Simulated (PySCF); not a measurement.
# C5H6F2: core binding energies at several levels of theory

How much do the core binding energies of C5H6F2 (`C[C@@H](F)[C@@H]1C=C1F`) depend on the level of theory, and what does each level cost?

Computed with PySCF 2.14.0, with density-fitted response routines of our own, on a single molecule in the gas phase. Atoms count from 0, in the outputs and in this text.

## 1. The starting structure

13 atoms, charge 0, multiplicity 1; geometry from: GFN2-xTB. The atoms were then displaced at random by about 0.01 Å, so the start is not that level's minimum.

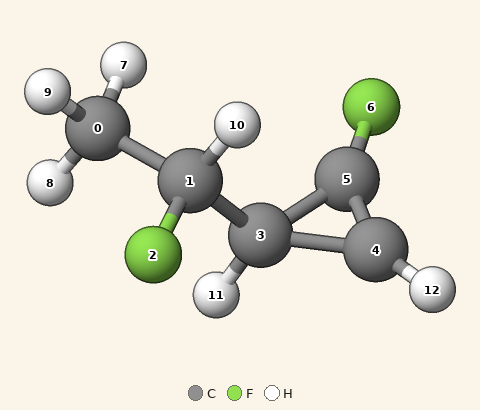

As it starts; carbon grey, fluorine green, hydrogen white, atoms numbered; sticks join atoms by distance.

## 2. Relaxing the molecule at PBE0-D3(BJ)/def2-SVP

The job: settings as JSON, then the geometry in Å.

```
{"job": {"xc": "PBE0", "basis": "def2-SVP", "d3": "d3bj", "grid": 1, "shake": 0.01, "kind": "geom"}, "charge": 0, "multiplicity": 1}
C     -1.602620     0.578800    -0.394190
C     -0.638600    -0.075670     0.536410
F     -1.286780    -1.144460     1.145220
C      0.620120    -0.588940    -0.200380
C      1.937250    -0.703510     0.498140
C      1.791110     0.260040    -0.357440
F      2.284800     1.293630    -1.001180
H     -1.143550     1.478940    -0.860020
H     -1.928090    -0.085540    -1.158140
H     -2.507840     0.915670     0.163520
H     -0.343040     0.598380     1.362830
H      0.338570    -1.319240    -0.956020
H      2.484490    -1.224990     1.210930
```

Launch:

```bash
> OMP_NUM_THREADS=1 python probes_run.py task.json out
```

One launch serves the whole session: the jobs run in the order shown.

Log:

```text
step   0  E = -393.00903973  max force = 0.037031
step   1  E = -393.01250771  max force = 0.016723
step   2  E = -393.01397312  max force = 0.003594
step   3  E = -393.01428418  max force = 0.003603
step   4  E = -393.01443875  max force = 0.002627
step   5  E = -393.01454348  max force = 0.002195
step   6  E = -393.01464759  max force = 0.001988
step   7  E = -393.01467449  max force = 0.001738
step   8  E = -393.01470286  max force = 0.000847
step   9  E = -393.01471201  max force = 0.000760
step  10  E = -393.01471778  max force = 0.000592
step  11  E = -393.01471898  max force = 0.000465
step  12  E = -393.01471944  max force = 0.000307
optimisation converged
```

It took 1.8 min on 1 thread of Arm Neoverse V1, shared host; peak memory 0.49 GiB.

Along the way:

```tsv
step	energy from step 0 (eV)	largest force component (eV/Å)
0	0.0000	1.9042
1	-0.0944	0.8599
2	-0.1342	0.1848
3	-0.1427	0.1853
4	-0.1469	0.1351
5	-0.1498	0.1129
6	-0.1526	0.1022
7	-0.1533	0.0894
8	-0.1541	0.0436
9	-0.1544	0.0391
10	-0.1545	0.0304
11	-0.1545	0.0239
12	-0.1546	0.0158
```

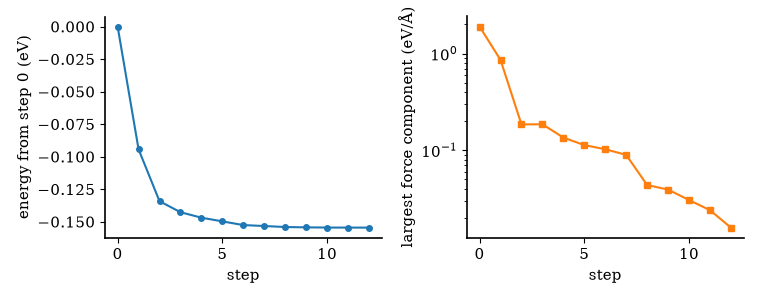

Energy and force, step by step.

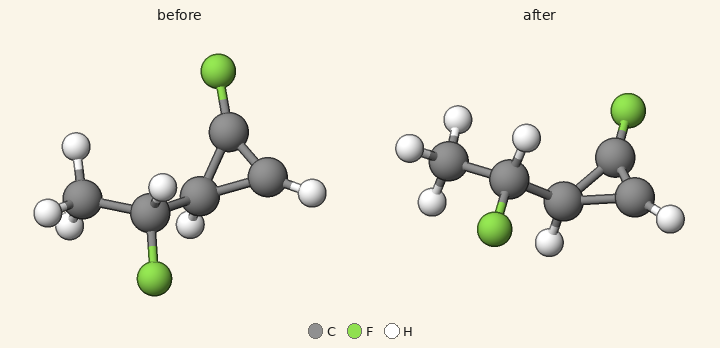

Before and after, at one scale.

Distances of close pairs at the start and the end, largest changes first:

```tsv
bond	before (Å)	after (Å)	change (Å)
C3–C4	1.495	1.543	+0.047
C4–H12	1.039	1.084	+0.045
C0–H8	1.063	1.101	+0.037
C1–C3	1.546	1.510	-0.036
C0–C1	1.491	1.511	+0.019
C3–H11	1.088	1.106	+0.018
C0–H9	1.115	1.099	-0.016
C0–H7	1.113	1.100	-0.013
```

The next job starts from the end point, and lists it.

```tsv
at the end point	value
point group (found at 0.08 Å tolerance)	C1
rotational constants (GHz, main isotopes)	5.011, 1.653, 1.314
dipole moment (D)	0.84
```

## 3. X-ray photoelectron lines: SCAN, X2C

The job: settings as JSON, then the geometry in Å.

```
{"job": {"kind": "xps"}, "charge": 0, "multiplicity": 1}
C     -1.306308     0.952162    -0.781747
C     -0.573897     0.398401     0.417870
F     -1.507184    -0.036869     1.343306
C      0.332734    -0.760205     0.078998
C      1.531191    -1.118487     0.981919
C      1.768182    -0.586566    -0.168291
F      2.634195    -0.173365    -1.051577
H     -0.594857     1.362657    -1.513543
H     -1.891382     0.159100    -1.272266
H     -1.996941     1.751031    -0.475670
H      0.026287     1.189461     0.904765
H     -0.211730    -1.584275    -0.417703
H      1.804715    -1.560854     1.933488
```

With the program's defaults for keys left out, this is: delta-SCF UKS SCAN, pcX-2 on the ionised atom, pcseg-1 elsewhere, spin-free X2C.

Log:

```text
ground state, core basis on atom 0 (C), 159 functions
  cycle   1  E = -393.68003062  |g| = 6.17e-01
  cycle   2  E = -393.59299206  |g| = 9.12e-01
  cycle   3  E = -393.74778580  |g| = 1.85e-01
  cycle   4  E = -393.75515849  |g| = 6.56e-02
  cycle   5  E = -393.75600510  |g| = 2.91e-02
  cycle   6  E = -393.75619221  |g| = 5.75e-03
  cycle   7  E = -393.75619804  |g| = 2.41e-03
  cycle   8  E = -393.75619897  |g| = 5.75e-04
  cycle   9  E = -393.75619850  |g| = 2.30e-04
  E(ground) = -393.75931969 Eh
hole in C 1s of atom 0
  cycle   1  E = -382.51056449  |g| = 1.50e+00
  cycle   2  E = -381.85198169  |g| = 1.80e+00
  cycle   3  E = -383.00616482  |g| = 3.84e-01
  cycle   4  E = -383.03252590  |g| = 2.86e-01
  cycle   5  E = -383.06300295  |g| = 7.45e-02
  cycle   6  E = -383.06473745  |g| = 3.88e-02
  cycle   7  E = -383.06537660  |g| = 1.23e-02
  cycle   8  E = -383.06544221  |g| = 4.53e-03
  cycle   9  E = -383.06545314  |g| = 1.60e-03
  cycle  10  E = -383.06545426  |g| = 9.52e-04
  cycle  11  E = -383.06545531  |g| = 4.14e-04
  E(ion) = -383.06782014 Eh   <S^2> = 0.7672   hole on atom = 1.000   binding energy = 290.931 eV
ground state, core basis on atom 1 (C), 159 functions
  cycle   1  E = -393.76128675  |g| = 5.95e-02
  cycle   2  E = -393.76123093  |g| = 2.70e-02
  cycle   3  E = -393.76125379  |g| = 2.60e-02
  cycle   4  E = -393.76138909  |g| = 5.90e-03
  cycle   5  E = -393.76139490  |g| = 1.11e-03
  cycle   6  E = -393.76139718  |g| = 5.40e-04
  cycle   7  E = -393.76139742  |g| = 3.87e-05
  E(ground) = -393.76420974 Eh
hole in C 1s of atom 1
  cycle   1  E = -382.43882070  |g| = 1.51e+00
  cycle   2  E = -379.33917912  |g| = 2.73e+00
  cycle   3  E = -382.64654785  |g| = 8.96e-01
  cycle   4  E = -382.91872241  |g| = 4.76e-01
  cycle   5  E = -382.98675026  |g| = 1.64e-01
  cycle   6  E = -382.99394954  |g| = 7.89e-02
  cycle   7  E = -382.99670960  |g| = 3.09e-02
  cycle   8  E = -382.99714827  |g| = 9.53e-03
  cycle   9  E = -382.99718761  |g| = 4.63e-03
  cycle  10  E = -382.99719863  |g| = 1.78e-03
  cycle  11  E = -382.99720040  |g| = 1.24e-03
  cycle  12  E = -382.99720164  |g| = 4.32e-04
  E(ion) = -383.00082577 Eh   <S^2> = 0.7725   hole on atom = 1.000   binding energy = 292.887 eV
ground state, core basis on atom 2 (F), 159 functions
  cycle   1  E = -393.80154586  |g| = 1.16e-01
  cycle   2  E = -393.80126213  |g| = 5.56e-02
  cycle   3  E = -393.80114363  |g| = 6.35e-02
  cycle   4  E = -393.80169709  |g| = 6.36e-03
  cycle   5  E = -393.80170547  |g| = 1.60e-03
  cycle   6  E = -393.80170684  |g| = 2.66e-04
  E(ground) = -393.80673267 Eh
hole in F 1s of atom 2
  cycle   1  E = -367.46857896  |g| = 2.58e+00
  cycle   2  E = -366.82564654  |g| = 2.39e+00
  cycle   3  E = -368.12473577  |g| = 6.92e-01
  cycle   4  E = -368.30001654  |g| = 3.67e-01
  cycle   5  E = -368.35899561  |g| = 1.02e-01
  cycle   6  E = -368.36130627  |g| = 7.45e-02
  cycle   7  E = -368.36397398  |g| = 1.43e-02
  cycle   8  E = -368.36406697  |g| = 4.05e-03
  cycle   9  E = -368.36407449  |g| = 1.46e-03
  cycle  10  E = -368.36407394  |g| = 7.66e-04
  cycle  11  E = -368.36407500  |g| = 3.13e-04
  E(ion) = -368.37550971 Eh   <S^2> = 0.7571   hole on atom = 1.000   binding energy = 692.019 eV
ground state, core basis on atom 3 (C), 159 functions
  cycle   1  E = -393.75827812  |g| = 7.69e-02
  cycle   2  E = -393.75743983  |g| = 8.94e-02
  cycle   3  E = -393.75860822  |g| = 2.46e-02
  cycle   4  E = -393.75869615  |g| = 7.22e-03
  cycle   5  E = -393.75870979  |g| = 1.70e-03
  cycle   6  E = -393.75870969  |g| = 5.26e-04
  cycle   7  E = -393.75870918  |g| = 7.12e-05
  E(ground) = -393.76183731 Eh
hole in C 1s of atom 3
  cycle   1  E = -382.47259417  |g| = 1.52e+00
  cycle   2  E = -381.39966979  |g| = 2.12e+00
  cycle   3  E = -382.95510977  |g| = 4.81e-01
  cycle   4  E = -383.01035244  |g| = 3.16e-01
  cycle   5  E = -383.04039823  |g| = 8.01e-02
  cycle   6  E = -383.04251299  |g| = 2.64e-02
  cycle   7  E = -383.04277382  |g| = 1.57e-02
  cycle   8  E = -383.04288423  |g| = 7.39e-03
  cycle   9  E = -383.04291931  |g| = 2.36e-03
  cycle  10  E = -383.04292413  |g| = 1.67e-03
  cycle  11  E = -383.04292671  |g| = 6.72e-04
  cycle  12  E = -383.04292699  |g| = 2.68e-04
  E(ion) = -383.04588768 Eh   <S^2> = 0.7762   hole on atom = 1.000   binding energy = 291.596 eV
ground state, core basis on atom 4 (C), 159 functions
  cycle   1  E = -393.75922825  |g| = 5.81e-02
  cycle   2  E = -393.75903350  |g| = 3.28e-02
  cycle   3  E = -393.75879324  |g| = 4.46e-02
  cycle   4  E = -393.75928799  |g| = 6.98e-03
  cycle   5  E = -393.75929924  |g| = 7.88e-04
  cycle   6  E = -393.75929917  |g| = 2.38e-04
  E(ground) = -393.76308350 Eh
hole in C 1s of atom 4
  cycle   1  E = -382.48512305  |g| = 1.51e+00
  cycle   2  E = -381.32678730  |g| = 2.10e+00
  cycle   3  E = -382.91500503  |g| = 5.98e-01
  cycle   4  E = -383.01394948  |g| = 3.73e-01
  cycle   5  E = -383.05573449  |g| = 1.27e-01
  cycle   6  E = -383.06166014  |g| = 3.35e-02
  cycle   7  E = -383.06220822  |g| = 1.01e-02
  cycle   8  E = -383.06227692  |g| = 7.92e-03
  cycle   9  E = -383.06231862  |g| = 3.00e-03
  cycle  10  E = -383.06233500  |g| = 2.20e-03
  cycle  11  E = -383.06233941  |g| = 9.66e-04
  cycle  12  E = -383.06234018  |g| = 3.66e-04
  E(ion) = -383.06585988 Eh   <S^2> = 0.7971   hole on atom = 1.000   binding energy = 291.086 eV
ground state, core basis on atom 5 (C), 159 functions
  cycle   1  E = -393.76323264  |g| = 5.98e-02
  cycle   2  E = -393.76276848  |g| = 4.86e-02
  cycle   3  E = -393.76274328  |g| = 4.97e-02
  cycle   4  E = -393.76334627  |g| = 3.23e-03
  cycle   5  E = -393.76334878  |g| = 1.01e-03
  cycle   6  E = -393.76334960  |g| = 2.23e-04
  E(ground) = -393.76686730 Eh
hole in C 1s of atom 5
  cycle   1  E = -382.40751068  |g| = 1.52e+00
  cycle   2  E = -376.34590189  |g| = 3.62e+00
  cycle   3  E = -382.46928627  |g| = 1.16e+00
  cycle   4  E = -382.90666454  |g| = 4.56e-01
  cycle   5  E = -382.95118957  |g| = 2.61e-01
  cycle   6  E = -382.97094440  |g| = 1.13e-01
  cycle   7  E = -382.97646825  |g| = 2.98e-02
  cycle   8  E = -382.97702263  |g| = 9.91e-03
  cycle   9  E = -382.97720901  |g| = 8.17e-03
  cycle  10  E = -382.97734120  |g| = 6.42e-03
  cycle  11  E = -382.97745834  |g| = 4.15e-03
  cycle  12  E = -382.97747631  |g| = 1.50e-03
  cycle  13  E = -382.97747850  |g| = 1.03e-03
  cycle  14  E = -382.97747792  |g| = 2.28e-04
  E(ion) = -382.98106684 Eh   <S^2> = 0.8518   hole on atom = 1.000   binding energy = 293.497 eV
ground state, core basis on atom 6 (F), 159 functions
  cycle   1  E = -393.80209132  |g| = 1.21e-01
  cycle   2  E = -393.80041843  |g| = 1.05e-01
  cycle   3  E = -393.80085042  |g| = 8.84e-02
  cycle   4  E = -393.80242304  |g| = 1.56e-02
  cycle   5  E = -393.80247999  |g| = 7.59e-04
  cycle   6  E = -393.80247946  |g| = 4.04e-04
  E(ground) = -393.80747047 Eh
hole in F 1s of atom 6
  cycle   1  E = -367.39363120  |g| = 2.58e+00
  cycle   2  E = -365.86556414  |g| = 2.72e+00
  cycle   3  E = -367.42682263  |g| = 1.26e+00
  cycle   4  E = -368.15681367  |g| = 5.35e-01
  cycle   5  E = -368.27074364  |g| = 2.13e-01
  cycle   6  E = -368.29062959  |g| = 8.31e-02
  cycle   7  E = -368.29343908  |g| = 2.24e-02
  cycle   8  E = -368.29361471  |g| = 7.94e-03
  cycle   9  E = -368.29365492  |g| = 2.81e-03
  cycle  10  E = -368.29366941  |g| = 2.30e-03
  cycle  11  E = -368.29368427  |g| = 2.05e-03
  cycle  12  E = -368.29371166  |g| = 1.91e-03
  cycle  13  E = -368.29375880  |g| = 1.49e-03
  cycle  14  E = -368.29378775  |g| = 8.39e-04
  cycle  15  E = -368.29378910  |g| = 5.52e-04
  cycle  16  E = -368.29379087  |g| = 4.48e-04
  E(ion) = -368.30477032 Eh   <S^2> = 0.7746   hole on atom = 1.000   binding energy = 693.964 eV
```

It took 65 s on 1 thread of Arm Neoverse V1, shared host; peak memory 0.58 GiB.

Binding energies by hole, beside the orbital energy of the ground state; the difference holds orbital relaxation and, for a density functional, its self-interaction error:

```tsv
hole	stands for	environment	ΔSCF (eV)	−ε (eV)	⟨S²⟩
C1s on C0	C0	methyl carbon	290.93	273.7	0.767
C1s on C1	C1	sp3 CH bonded to F	292.89	275.7	0.773
F1s on F2	F2	fluorine on an sp3 carbon	692.02	666.2	0.757
C1s on C3	C3	three-membered-ring carbon	291.60	274.8	0.776
C1s on C4	C4	alkene CH	291.09	274.4	0.797
C1s on C5	C5	fully substituted alkene carbon bonded to F	293.50 (doubtful)	276.6	0.852
F1s on F6	F6	vinylic fluorine	693.96	668.2	0.775
```

Doubtful: the ion did not converge, its hole moved, or its ⟨S²⟩ is well above 0.75.

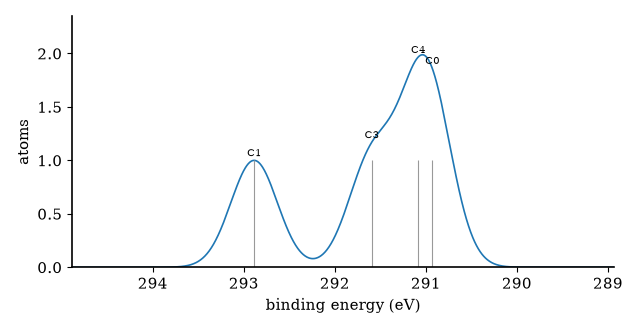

The C1s photoelectron lines, weighted by the number of atoms. Only 4 of the 5 C atoms are covered by sound results. Lines are broadened to a width of 0.60 eV (Gaussian).

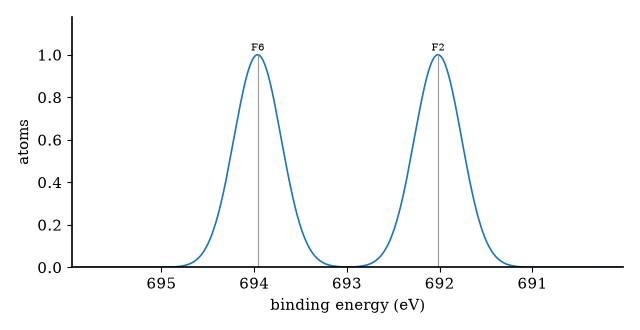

The F1s photoelectron lines, weighted by the number of atoms. Lines are broadened to a width of 0.60 eV (Gaussian).

## 4. Core-electron binding energies: B3LYP, X2C

Same as in step 3 but for these lines:

```diff
@@ -1,2 +1,2 @@
-{"job": {"kind": "xps"}, "charge": 0, "multiplicity": 1}
+{"job": {"kind": "xps", "xc": "B3LYP"}, "charge": 0, "multiplicity": 1}
 C     -1.306308     0.952162    -0.781747
```

Method: delta-SCF UKS B3LYP, pcX-2 on the ionised atom, pcseg-1 elsewhere, spin-free X2C.

Log:

```text
ground state, core basis on atom 0 (C), 159 functions
  cycle   1  E = -393.83492307  |g| = 6.03e-01
  cycle   2  E = -393.76885775  |g| = 8.62e-01
  cycle   3  E = -393.90174929  |g| = 1.24e-01
  cycle   4  E = -393.90479868  |g| = 5.35e-02
  cycle   5  E = -393.90539951  |g| = 1.66e-02
  cycle   6  E = -393.90545717  |g| = 4.35e-03
  cycle   7  E = -393.90546216  |g| = 1.08e-03
  cycle   8  E = -393.90546172  |g| = 1.47e-04
  E(ground) = -393.90552110 Eh
hole in C 1s of atom 0
  cycle   1  E = -382.66337161  |g| = 1.51e+00
  cycle   2  E = -382.21014528  |g| = 1.69e+00
  cycle   3  E = -383.17667343  |g| = 2.91e-01
  cycle   4  E = -383.19786922  |g| = 1.80e-01
  cycle   5  E = -383.20957323  |g| = 3.57e-02
  cycle   6  E = -383.21002585  |g| = 1.69e-02
  cycle   7  E = -383.21014952  |g| = 3.96e-03
  cycle   8  E = -383.21015806  |g| = 1.42e-03
  cycle   9  E = -383.21015947  |g| = 5.53e-04
  cycle  10  E = -383.21015932  |g| = 3.75e-04
  E(ion) = -383.21027074 Eh   <S^2> = 0.7596   hole on atom = 1.000   binding energy = 291.033 eV
ground state, core basis on atom 1 (C), 159 functions
  cycle   1  E = -393.90947562  |g| = 4.64e-02
  cycle   2  E = -393.90937420  |g| = 3.39e-02
  cycle   3  E = -393.90952489  |g| = 1.89e-02
  cycle   4  E = -393.90958650  |g| = 3.21e-03
  cycle   5  E = -393.90958741  |g| = 5.56e-04
  cycle   6  E = -393.90958912  |g| = 2.16e-04
  E(ground) = -393.90964457 Eh
hole in C 1s of atom 1
  cycle   1  E = -382.59104388  |g| = 1.52e+00
  cycle   2  E = -380.76054490  |g| = 2.44e+00
  cycle   3  E = -383.02606265  |g| = 4.99e-01
  cycle   4  E = -383.10931844  |g| = 3.02e-01
  cycle   5  E = -383.13978960  |g| = 9.25e-02
  cycle   6  E = -383.14245641  |g| = 2.92e-02
  cycle   7  E = -383.14281191  |g| = 1.06e-02
  cycle   8  E = -383.14286506  |g| = 3.69e-03
  cycle   9  E = -383.14287391  |g| = 1.64e-03
  cycle  10  E = -383.14287594  |g| = 8.39e-04
  cycle  11  E = -383.14287615  |g| = 2.34e-04
  E(ion) = -383.14297445 Eh   <S^2> = 0.7613   hole on atom = 1.000   binding energy = 292.976 eV
ground state, core basis on atom 2 (F), 159 functions
  cycle   1  E = -393.95632825  |g| = 8.42e-02
  cycle   2  E = -393.95604233  |g| = 5.74e-02
  cycle   3  E = -393.95629715  |g| = 3.94e-02
  cycle   4  E = -393.95651513  |g| = 2.90e-03
  cycle   5  E = -393.95651767  |g| = 8.89e-04
  cycle   6  E = -393.95651724  |g| = 1.97e-04
  E(ground) = -393.95655163 Eh
hole in F 1s of atom 2
  cycle   1  E = -367.63463860  |g| = 2.60e+00
  cycle   2  E = -367.49148847  |g| = 2.20e+00
  cycle   3  E = -368.47365156  |g| = 4.02e-01
  cycle   4  E = -368.50147257  |g| = 2.69e-01
  cycle   5  E = -368.53495093  |g| = 6.04e-02
  cycle   6  E = -368.53636993  |g| = 2.75e-02
  cycle   7  E = -368.53672957  |g| = 4.38e-03
  cycle   8  E = -368.53673737  |g| = 1.36e-03
  cycle   9  E = -368.53673819  |g| = 4.09e-04
  E(ion) = -368.53670533 Eh   <S^2> = 0.7549   hole on atom = 1.000   binding energy = 691.709 eV
ground state, core basis on atom 3 (C), 159 functions
  cycle   1  E = -393.90681694  |g| = 5.32e-02
  cycle   2  E = -393.90652490  |g| = 5.39e-02
  cycle   3  E = -393.90698918  |g| = 1.61e-02
  cycle   4  E = -393.90703122  |g| = 3.59e-03
  cycle   5  E = -393.90703393  |g| = 8.00e-04
  cycle   6  E = -393.90703449  |g| = 1.82e-04
  E(ground) = -393.90707623 Eh
hole in C 1s of atom 3
  cycle   1  E = -382.62605387  |g| = 1.52e+00
  cycle   2  E = -381.80059733  |g| = 1.99e+00
  cycle   3  E = -383.13474572  |g| = 3.72e-01
  cycle   4  E = -383.17286618  |g| = 2.15e-01
  cycle   5  E = -383.18705616  |g| = 4.75e-02
  cycle   6  E = -383.18787334  |g| = 1.12e-02
  cycle   7  E = -383.18793902  |g| = 2.40e-03
  cycle   8  E = -383.18794266  |g| = 1.53e-03
  cycle   9  E = -383.18794421  |g| = 6.88e-04
  cycle  10  E = -383.18794417  |g| = 3.41e-04
  E(ion) = -383.18800990 Eh   <S^2> = 0.7619   hole on atom = 1.000   binding energy = 291.681 eV
ground state, core basis on atom 4 (C), 159 functions
  cycle   1  E = -393.90789259  |g| = 4.54e-02
  cycle   2  E = -393.90773723  |g| = 3.27e-02
  cycle   3  E = -393.90783979  |g| = 2.49e-02
  cycle   4  E = -393.90798063  |g| = 5.59e-03
  cycle   5  E = -393.90798709  |g| = 5.32e-04
  cycle   6  E = -393.90798886  |g| = 1.47e-04
  E(ground) = -393.90823032 Eh
hole in C 1s of atom 4
  cycle   1  E = -382.63645528  |g| = 1.52e+00
  cycle   2  E = -381.73913513  |g| = 1.99e+00
  cycle   3  E = -383.11063100  |g| = 4.81e-01
  cycle   4  E = -383.17836275  |g| = 2.72e-01
  cycle   5  E = -383.20282601  |g| = 7.04e-02
  cycle   6  E = -383.20455845  |g| = 1.88e-02
  cycle   7  E = -383.20473677  |g| = 5.21e-03
  cycle   8  E = -383.20475730  |g| = 3.27e-03
  cycle   9  E = -383.20476946  |g| = 1.24e-03
  cycle  10  E = -383.20477353  |g| = 8.26e-04
  cycle  11  E = -383.20477439  |g| = 3.43e-04
  E(ion) = -383.20496762 Eh   <S^2> = 0.7719   hole on atom = 1.000   binding energy = 291.251 eV
ground state, core basis on atom 5 (C), 159 functions
  cycle   1  E = -393.91205287  |g| = 4.85e-02
  cycle   2  E = -393.91174324  |g| = 4.58e-02
  cycle   3  E = -393.91208232  |g| = 2.26e-02
  cycle   4  E = -393.91219402  |g| = 7.20e-03
  cycle   5  E = -393.91220487  |g| = 4.09e-04
  E(ground) = -393.91219561 Eh
hole in C 1s of atom 5
  cycle   1  E = -382.56208465  |g| = 1.52e+00
  cycle   2  E = -380.33884606  |g| = 2.61e+00
  cycle   3  E = -382.88890505  |g| = 7.48e-01
  cycle   4  E = -383.05275093  |g| = 4.37e-01
  cycle   5  E = -383.11594503  |g| = 1.29e-01
  cycle   6  E = -383.12159682  |g| = 4.54e-02
  cycle   7  E = -383.12238829  |g| = 1.37e-02
  cycle   8  E = -383.12248138  |g| = 4.89e-03
  cycle   9  E = -383.12251445  |g| = 2.41e-03
  cycle  10  E = -383.12253093  |g| = 2.03e-03
  cycle  11  E = -383.12253822  |g| = 6.02e-04
  cycle  12  E = -383.12253898  |g| = 3.06e-04
  E(ion) = -383.12253678 Eh   <S^2> = 0.7826   hole on atom = 1.000   binding energy = 293.602 eV
ground state, core basis on atom 6 (F), 159 functions
  cycle   1  E = -393.95638369  |g| = 8.61e-02
  cycle   2  E = -393.95594549  |g| = 6.75e-02
  cycle   3  E = -393.95634448  |g| = 4.19e-02
  cycle   4  E = -393.95660510  |g| = 7.85e-03
  cycle   5  E = -393.95662041  |g| = 6.00e-04
  cycle   6  E = -393.95661868  |g| = 2.21e-04
  E(ground) = -393.95661377 Eh
hole in F 1s of atom 6
  cycle   1  E = -367.55901275  |g| = 2.60e+00
  cycle   2  E = -366.90225692  |g| = 2.46e+00
  cycle   3  E = -368.01742370  |g| = 9.34e-01
  cycle   4  E = -368.31515638  |g| = 5.57e-01
  cycle   5  E = -368.46405033  |g| = 5.82e-02
  cycle   6  E = -368.46476293  |g| = 4.14e-02
  cycle   7  E = -368.46561354  |g| = 6.26e-03
  cycle   8  E = -368.46562954  |g| = 2.64e-03
  cycle   9  E = -368.46563274  |g| = 7.42e-04
  cycle  10  E = -368.46563271  |g| = 3.32e-04
  E(ion) = -368.46563411 Eh   <S^2> = 0.7556   hole on atom = 1.000   binding energy = 693.645 eV
```

Run time: 75 s. Hardware: 1 thread of Arm Neoverse V1, shared host; peak memory 0.62 GiB.

The holes in one table. −ε is the ground-state orbital energy:

```tsv
hole	stands for	environment	ΔSCF (eV)	−ε (eV)	⟨S²⟩
C1s on C0	C0	methyl carbon	291.03	277.0	0.760
C1s on C1	C1	sp3 CH bonded to F	292.98	279.1	0.761
F1s on F2	F2	fluorine on an sp3 carbon	691.71	671.6	0.755
C1s on C3	C3	three-membered-ring carbon	291.68	278.1	0.762
C1s on C4	C4	alkene CH	291.25	277.8	0.772
C1s on C5	C5	fully substituted alkene carbon bonded to F	293.60	280.0	0.783
F1s on F6	F6	vinylic fluorine	693.64	673.6	0.756
```

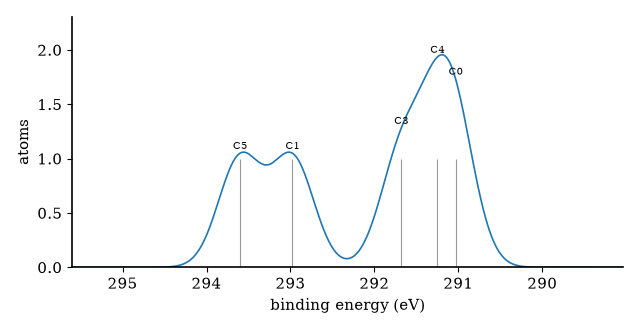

The C1s photoelectron lines, weighted by the number of atoms. Lines are broadened to a width of 0.60 eV (Gaussian).

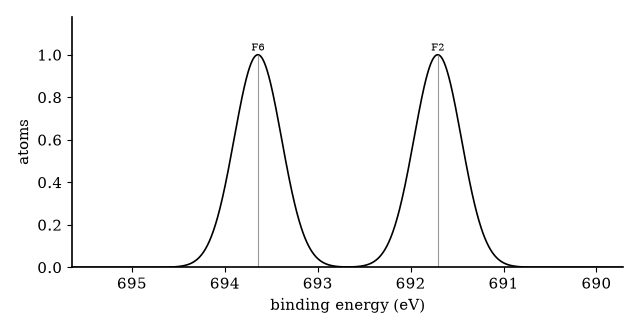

The F1s photoelectron lines, weighted by the number of atoms. Lines are broadened to a width of 0.60 eV (Gaussian).

[end of part 1 of 4]
